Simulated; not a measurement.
# H4N2OSi···H2: what the fields show

The calculation's input:

```
crystal:
  periodic: [false, false, false]
  atoms:
    - {symbol: Si, position_ang: [-0.185471, 0.314249, 0.182422]}
    - {symbol: H, position_ang: [0.879104, -1.350731, -3.734647]}
    - {symbol: O, position_ang: [-0.183063, 0.383362, -1.332252]}
    - {symbol: H, position_ang: [0.613898, -0.914870, -3.184485]}
    - {symbol: N, position_ang: [1.001052, 0.951817, 1.181307]}
    - {symbol: N, position_ang: [-1.375836, -0.410195, 1.115328]}
    - {symbol: H, position_ang: [1.009394, 0.911130, 2.185028]}
    - {symbol: H, position_ang: [1.797093, 1.425026, 0.789466]}
    - {symbol: H, position_ang: [-2.169276, -0.847808, 0.679327]}
    - {symbol: H, position_ang: [-1.386898, -0.462078, 2.118503]}
basis:
  gaussian: {orbitals: def2-TZVPP}
hamiltonian: {xc: pbe0, dispersion: d4}
output: {orbitals: {seedname: orbitals}}
```

Launched as:

```sh
dft run in.yaml --threads 4 --pin off --events-out ev --progress --plain --max-ram 9574MiB
```

The product side of a reaction path; geometry: PBE0-D4/def2-TZVP.

Theory: RKS PBE0-D4/def2-TZVPP.

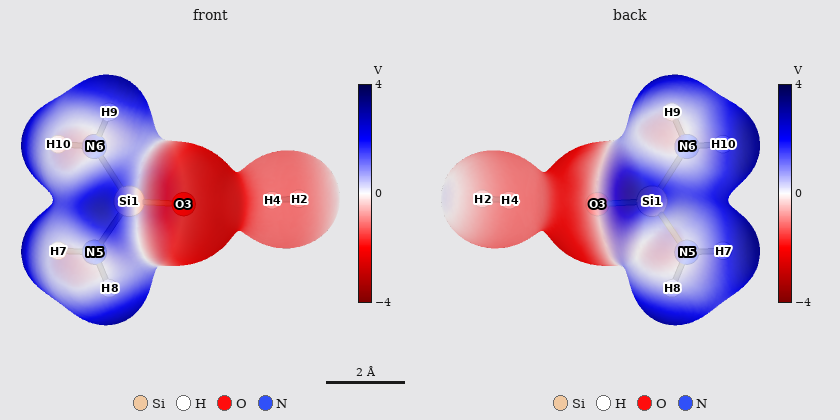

Figure 1. The molecular electrostatic potential painted on the density surface at 0.004 e/bohr³, seen from the front and from behind; red is negative and blue positive.

Q: Where is the surface potential most negative and most positive?

A: The most negative region (about −2.8 V) lies over O3, the most positive (about +3.3 V) over H7 and H10. O3 is a likely acceptor of a hydrogen bond.

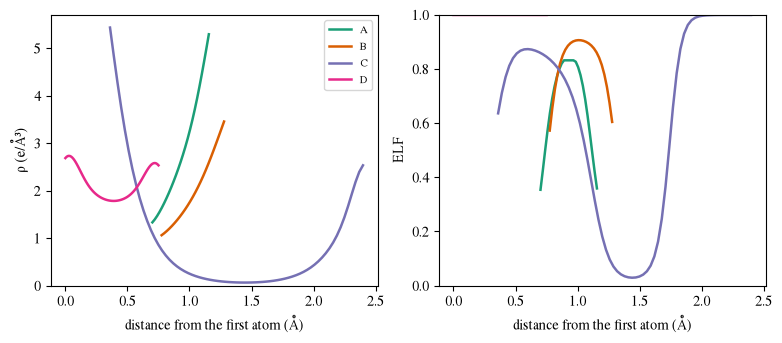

Figure 2. Electron density and ELF along straight lines between neighbouring atoms. The curves leave out the atomic cores.

Q: Which curve belongs to which contact (H–H, O–H, Si–N and Si–O)? The first atom named is at distance zero.

A: Curve A: Si–O (1.52 Å): ρ at the midpoint is about 1.5 e/Å³; the ELF peaks at about 0.85 between the atoms: a short, strongly polar bond. Curve B: Si–N (1.68 Å): ρ is about 1.2 e/Å³ halfway; the ELF peaks at about 0.90 between the atoms, as expected for a shared but strongly polarised pair. Curve C: O3···H4 (2.40 Å): the density falls to about 0.06 e/Å³ on the way; the ELF dips to about 0 between them: a non-bonded, intermolecular contact. Curve D: H–H (0.75 Å): ρ is about 1.8 e/Å³ halfway; the ELF peaks at about 1 between the atoms.

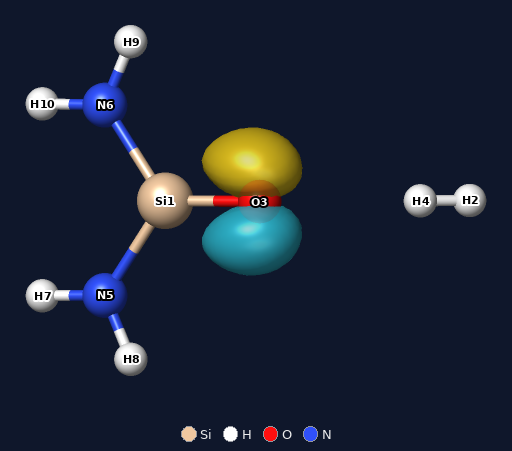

Figure 3. The HOMO−1 at ±0.3 Å⁻³ᐟ² (yellow and cyan are the two phases), seen across its widest extent.

Q: Where does this orbital lie, and at what energy?

A: It lies mainly on O3 (about 80 %); largely a lone pair of O3. Its energy is −7.79 eV.

The PBE0-D4/def2-TZVPP run behind this (10 atoms in its input) needed 1.6 s of wall time on 4 threads of Arm Neoverse V1. The host was shared, and the program was a development build.
